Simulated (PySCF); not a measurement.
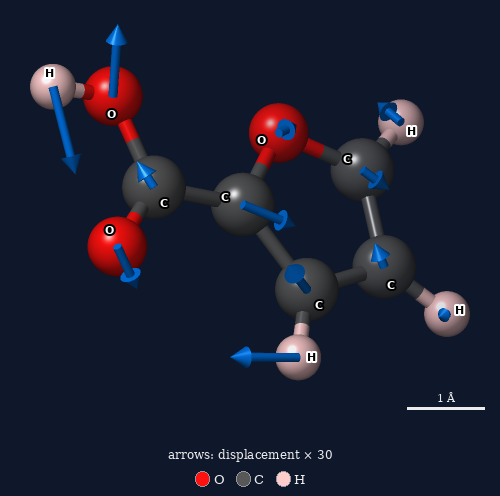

This is a relaxation of C5H4O3. The starting structure is drawn; blue arrows show the displacements, 30 times their true length. The two geometries are superimposed by the best rigid fit.

Style: ball-and-stick. Shown at a tilt.

The start comes from GFN2-xTB. Its atoms were then displaced at random by about 0.01 Å.

These are results of PBE0-D3(BJ)/def2-TZVP geometry optimisation, gas phase (PySCF), not measurements. 

### What happened in the run?

The atom that moves furthest after the best rigid fit is an H atom (0.040 Å). By element the largest moves are H 0.040 Å, O 0.034 Å, C 0.029 Å. Near-neighbour distances that change, for instance: C–C 1.420 → 1.457 Å, C–C 1.398 → 1.362 Å, H–O 0.988 → 0.967 Å, C–C 1.377 → 1.359 Å. Bond angles that change, for instance: C–O–H 109.6° → 106.0°, O–C–C 125.7° → 123.4°, C–C–H 130.8° → 133.0°. The energy falls by 0.111 eV in 9 geometry steps. The run took 2.9 min on 1 thread of AMD EPYC 9R45 96-Core Processor (shared host).
